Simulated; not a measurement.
**C7H10CuNO: density, localisation and related maps**

```xyz
20

Cu   -0.8560   -1.6353    0.0003
O     1.0356   -1.2557   -0.2160
C     1.5043   -0.0601   -0.1853
C     3.0106    0.0552   -0.3536
C     0.7614    1.1255   -0.0049
C    -0.6450    1.2216    0.1720
C    -1.2342    2.6125    0.2982
N    -1.4587    0.1726    0.2029
H     3.2738    0.7712   -1.1585
H     3.4808    0.4271    0.5806
H     3.4321   -0.9379   -0.5933
H     1.3251    2.0696   -0.0051
H    -0.6176    3.2510    0.9611
H    -2.2668    2.5847    0.6996
H    -1.2646    3.1090   -0.6946
H    -2.4393    0.4377    0.3382
C    -1.1069   -3.5736   -0.0967
C    -2.2338   -3.0202    0.0796
H    -0.3846   -4.3784   -0.2397
H    -3.3160   -2.9765    0.2154
```

Geometry: PBE-D4/def2-SVP; not at a stationary point (largest force 1.5 eV/Å).

Method: RKS PBE0-D4/def2-TZVP.

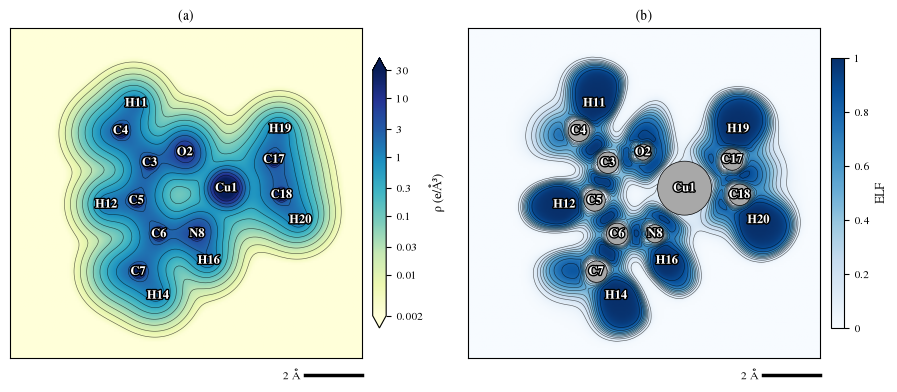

Figure 1. (a) total electron density; (b) ELF on the plane of atoms Cu1, N8 and C6. Grey discs cover the atomic cores in the ELF map.

Question: Read the bonding off the picture.

Answer: The section cuts through Cu, O, C, N and H sites. C–C (1.27 Å): ρ at the midpoint is about 2.5 e/Å³; the ELF peaks at about 0.85 between the atoms (a short, multiple covalent bond). C–O (1.28 Å): ρ is about 2.8 e/Å³ halfway; the ELF peaks at about 0.85 between the atoms: a short, strongly polar bond. C–N (1.33 Å): ρ at the midpoint is about 2.5 e/Å³; the ELF peaks at about 0.90 between the atoms (a covalent bond). Cu–N (1.92 Å): ρ is about 0.72 e/Å³ halfway; the ELF peaks at about 0.90 in the valence shell of N, 0.6 Å from its nucleus, and is about 0.25 at the midpoint. Cu–O (1.94 Å): ρ at the midpoint is about 0.6 e/Å³; the ELF peaks at about 0.90 in the valence shell of O, 0.7 Å from its nucleus, and is about 0.15 at the midpoint.

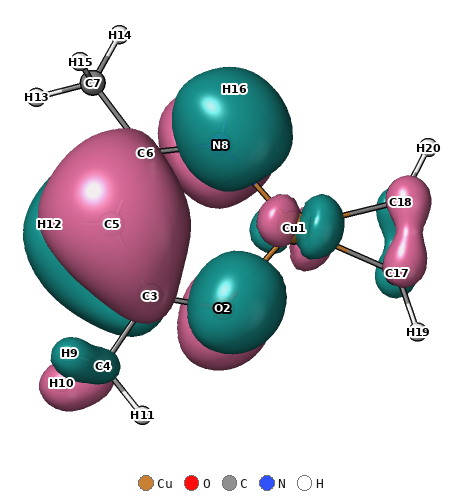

Figure 2. The HOMO at ±0.06 Å⁻³ᐟ² (teal and pink are the two phases), seen at a tilt.

Question: What is the character of this orbital?

Answer: Its weight (Hirshfeld) is mainly on C5 (about 35 %), N8 (about 20 %), O2 (about 15 %), C3 (about 10 %) and C6 (about 5 %). Its energy is −5.76 eV.

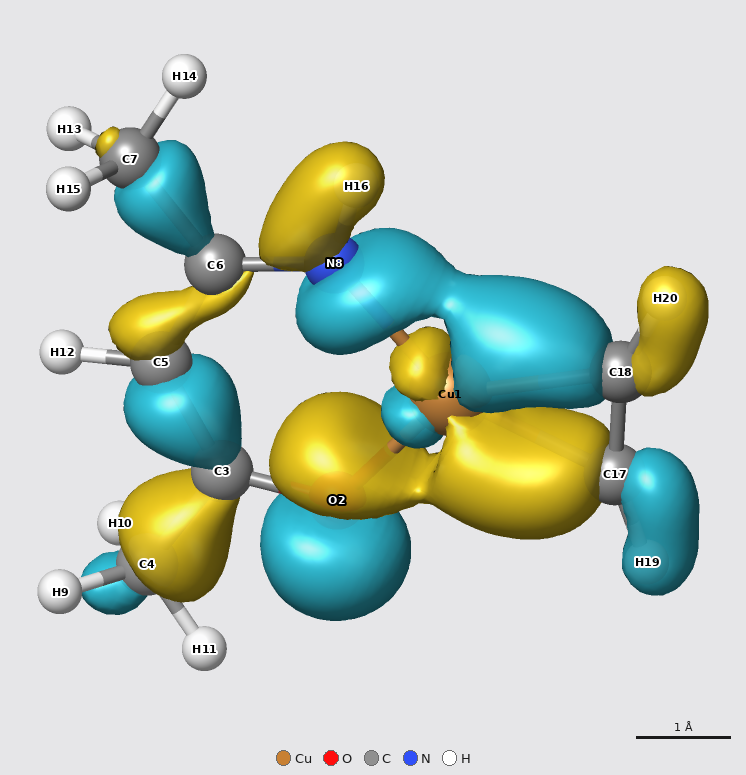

Figure 3. The HOMO−1 at ±0.1 Å⁻³ᐟ² (yellow and cyan are the two phases), seen at a tilt.

Question: What is the character of this orbital?

Answer: It lies mainly on O2 (about 30 %), Cu1 (about 25 %), N8 (about 10 %) and C17 (about 5 %). Its energy is −6.60 eV.

Cost: the PBE0-D4/def2-TZVP single point behind this (20 atoms in its input) took 25 s on 4 threads of Arm Neoverse V1. Launch command: `dft run in.yaml --threads 4 --pin off --events-out ev --progress --plain --max-ram 6963MiB`. The host was shared, and the program was a development build.
